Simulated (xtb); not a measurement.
## Geometry relaxation, with input and output: P₃H₃ (part 1 of 2)

P₃H₃ (cyclo-(PH)3), computed with GFN2-xTB (xtb 6.7.1 later snapshot).

The geometry comes from this level: GFN2-xTB.

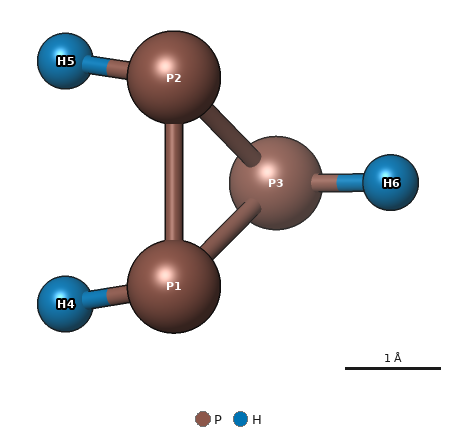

Fig. 1: The input geometry (ball-and-stick view, seen on its broad side; atoms are numbered from 1 in the order of the input). Bond lengths as drawn: H–P 1.40 Å and P–P 2.17 to 2.20 Å.

Input (geom.xyz)
```
6
cyclo-(PH)3
P      1.07982    -0.43626     0.55845
P     -0.15594     1.28156    -0.03918
P     -0.43817    -0.65402    -0.97403
H      0.25179    -0.90366     1.58725
H     -1.18555     1.09439     0.89215
H      0.44806    -0.38202    -2.02465
```

File xcontrol
```
$chrg 0
$spin 0
$end
```

Hardware: 1 thread of Arm Neoverse N1, 24 GiB of memory available, shared host.

Launch command:
```bash
xtb geom.xyz --gfn 2 --input xcontrol -o vtight > geom.out 2> xtb.err
```

The program's output
```
* xtb version 6.7.1
   ID    Z sym.   atoms
    1   15 P      1-3
    2    1 H      4-6

           -------------------------------------------------
          |                Calculation Setup                |
           -------------------------------------------------

          program call               : xtb geom.xyz --gfn 2 --input xcontrol -o vtight
          coordinate file            : geom.xyz
          omp threads                :                     1

           -------------------------------------------------
          |                 G F N 2 - x T B                 |
           -------------------------------------------------

      * Hamiltonian:
        H0-scaling (s, p, d)           1.850000    2.230000    2.230000
        zeta-weighting                 0.500000
      * Dispersion:
        s8                             2.700000
        a1                             0.520000
        a2                             5.000000
        s9                             5.000000
      * Repulsion:
        kExp                           1.500000    1.000000
        rExp                           1.000000
      * Coulomb:
        alpha                          2.000000
        third order                    shell-resolved
        anisotropic                    true
        a3                             3.000000
        a5                             4.000000
        cn-shift                       1.200000
        cn-exp                         4.000000
        max-rad                        5.000000

          ...................................................
          :                      SETUP                      :
          :.................................................:
          :  # basis functions                  33          :
          :  # atomic orbitals                  30          :
          :  # shells                           12          :
          :  # electrons                        18          :
          :  max. iterations                   250          :
          :  Hamiltonian                  GFN2-xTB          :
          :  restarted?                      false          :
          :  GBSA solvation                  false          :
          :  PC potential                    false          :
          :  electronic temp.          300.0000000     K    :
          :  accuracy                    1.0000000          :
          :  -> integral cutoff          0.2500000E+02      :
          :  -> integral neglect         0.1000000E-07      :
          :  -> SCF convergence          0.1000000E-05 Eh   :
          :  -> wf. convergence          0.1000000E-03 e    :
          :  Broyden damping             0.4000000          :
          :  net charge                          0          :
          :  unpaired electrons                  0          :
          ...................................................

 iter      E             dE          RMSdq      gap      omega  full diag
   1     -9.1300743 -0.913007E+01  0.599E+00    3.55       0.0  T
   2     -9.1377897 -0.771540E-02  0.315E+00    3.69       1.0  T
   3     -9.1378886 -0.988865E-04  0.111E+00    3.70       1.0  T
   4     -9.1379006 -0.120411E-04  0.117E-01    3.72       1.0  T
   5     -9.1379049 -0.430505E-05  0.602E-02    3.72       1.0  T
   6     -9.1379053 -0.335410E-06  0.366E-02    3.72       1.1  T
   7     -9.1379054 -0.164966E-06  0.950E-03    3.72       4.3  T
   8     -9.1379055 -0.134585E-07  0.520E-03    3.72       7.9  T
   9     -9.1379055 -0.240453E-08  0.196E-03    3.72      20.9  T
  10     -9.1379055 -0.862110E-09  0.885E-04    3.72      46.1  T
  11     -9.1379055 -0.889386E-10  0.530E-04    3.72      77.1  T

   *** convergence criteria satisfied after 11 iterations ***

         #    Occupation            Energy/Eh            Energy/eV
      -------------------------------------------------------------
         1        2.0000           -0.7052675             -19.1913
       ...           ...                  ...                  ...
         3        2.0000           -0.6409558             -17.4413
         4        2.0000           -0.4996191             -13.5953
         5        2.0000           -0.4704932             -12.8028
         6        2.0000           -0.4489805             -12.2174
         7        2.0000           -0.4208424             -11.4517
         8        2.0000           -0.4110490             -11.1852
         9        2.0000           -0.4096033             -11.1459 (HOMO)
        10                         -0.2727911              -7.4230 (LUMO)
        11                         -0.2240281              -6.0961
        12                         -0.2152483              -5.8572
        13                         -0.2054960              -5.5918
        14                         -0.1178373              -3.2065
       ...                                ...                  ...
        30                          1.0815792              29.4313
      -------------------------------------------------------------
                  HL-Gap            0.1368122 Eh            3.7228 eV
             Fermi-level           -0.3411972 Eh           -9.2844 eV

 SCC (total)                   0 d,  0 h,  0 min,  0.006 sec
 SCC setup                      ...        0 min,  0.000 sec (  1.417%)
 Dispersion                     ...        0 min,  0.000 sec (  0.483%)
 classical contributions        ...        0 min,  0.000 sec (  0.101%)
 integral evaluation            ...        0 min,  0.001 sec ( 15.004%)
 iterations                     ...        0 min,  0.004 sec ( 55.528%)
 molecular gradient             ...        0 min,  0.002 sec ( 25.205%)
 printout                       ...        0 min,  0.000 sec (  2.013%)

         :::::::::::::::::::::::::::::::::::::::::::::::::::::
         ::                     SUMMARY                     ::
         :::::::::::::::::::::::::::::::::::::::::::::::::::::
         :: total energy              -9.091631465920 Eh    ::
         :: gradient norm              0.000045836392 Eh/a0 ::
         :: HOMO-LUMO gap              3.722849563820 eV    ::
         ::.................................................::
         :: SCC energy                -9.137904913994 Eh    ::
         :: -> isotropic ES            0.001650605173 Eh    ::
         :: -> anisotropic ES         -0.000510620584 Eh    ::
         :: -> anisotropic XC          0.003453881290 Eh    ::
         :: -> dispersion             -0.004727236573 Eh    ::
         :: repulsion energy           0.046273448074 Eh    ::
         :: add. restraining           0.000000000000 Eh    ::
         :: total charge               0.000000000000 e     ::
         :::::::::::::::::::::::::::::::::::::::::::::::::::::

      -----------------------------------------------------------
     |                   =====================                   |
     |                        A N C O P T                        |
     |                   =====================                   |
     |               Approximate Normal Coordinate               |
     |                Rational Function Optimizer                |
      -----------------------------------------------------------

          ...................................................
          :                      SETUP                      :
          :.................................................:
          :   optimization level         verytight          :
          :   max. optcycles                   200          :
          :   ANC micro-cycles                  20          :
          :   degrees of freedom                12          :
          :.................................................:
          :   RF solver                   davidson          :
          :   write xtbopt.log                true          :
          :   linear?                        false          :
          :   energy convergence         0.1000000E-06 Eh   :
          :   grad. convergence          0.2000000E-03 Eh/α :
          :   maximum RF displ.          1.0000000          :
          :   Hlow (freq-cutoff)         0.1000000E-01      :
          :   Hmax (freq-cutoff)         5.0000000          :
          :   S6 in model hess.         20.0000000          :
          ...................................................

generating ANC from exact Hessian ...
Using Lindh-Hessian (1995)
 Shifting diagonal of input Hessian by    8.1575025846860934E-003
 Lowest  eigenvalues of input Hessian
    0.000000    0.000000    0.000000    0.000000    0.000000    0.000000
    0.010000    0.010608    0.011504    0.013169    0.013862    0.017480
    0.137215    0.152849    0.278302    0.636019    0.641057    0.643287
 Highest eigenvalues
    0.137215    0.152849    0.278302    0.636019    0.641057    0.643287

........................................................................
.............................. CYCLE    1 ..............................
........................................................................

 iter      E             dE          RMSdq      gap      omega  full diag
   1     -9.1379055 -0.913791E+01  0.144E-04    3.72       0.0  T
   2     -9.1379055 -0.149747E-11  0.108E-04    3.72     377.6  T
   3     -9.1379055 -0.143174E-11  0.424E-05    3.72     962.2  T
     SCC iter.                  ...        0 min,  0.001 sec
     gradient                   ...        0 min,  0.002 sec
 * total energy  :    -9.0916315 Eh     change       -0.8641976E-10 Eh
   gradient norm :     0.0000434 Eh/α   predicted     0.0000000E+00 (-100.00%)
   displ. norm   :     0.0007721 α      lambda       -0.1273571E-07
   maximum displ.:     0.0005116 α      in ANC's #6, #2, #9, ...

   *** GEOMETRY OPTIMIZATION CONVERGED AFTER 1 ITERATIONS ***

------------------------------------------------------------------------
 total energy gain   :        -0.0000000 Eh       -0.0000 kcal/mol
 total RMSD          :         0.0000000 a0        0.0000 Å
 total power (kW/mol):        -0.0000002 (step)   -0.0001 (real)
------------------------------------------------------------------------

 ANCopt (total)                0 d,  0 h,  0 min,  0.004 sec
 optimizer setup                ...        0 min,  0.000 sec (  2.748%)
 model hessian                  ...        0 min,  0.000 sec (  3.429%)
 ANC generation                 ...        0 min,  0.000 sec (  1.761%)
 coordinate transformation      ...        0 min,  0.000 sec (  0.298%)
 single point calculation       ...        0 min,  0.004 sec ( 85.131%)
 optimization log               ...        0 min,  0.000 sec (  2.244%)
 hessian update                 ...        0 min,  0.000 sec (  0.034%)
 rational function              ...        0 min,  0.000 sec (  2.622%)

================
 final structure:
================
6
 xtb: 6.7.1
P            1.07982000000000       -0.43626000000000        0.55845000000000
P           -0.15594000000000        1.28156000000000       -0.03918000000000
P           -0.43817000000000       -0.65402000000000       -0.97403000000000
H            0.25179000000000       -0.90366000000000        1.58725000000000
H           -1.18555000000000        1.09439000000000        0.89215000000000
H            0.44806000000000       -0.38202000000000       -2.02465000000000

 Bond Distances (Angstroems)
```

Cost: the xtb run behind this (6 atoms in its input) took 0.04 s on one thread of Arm Neoverse N1. The machine was shared with other jobs.
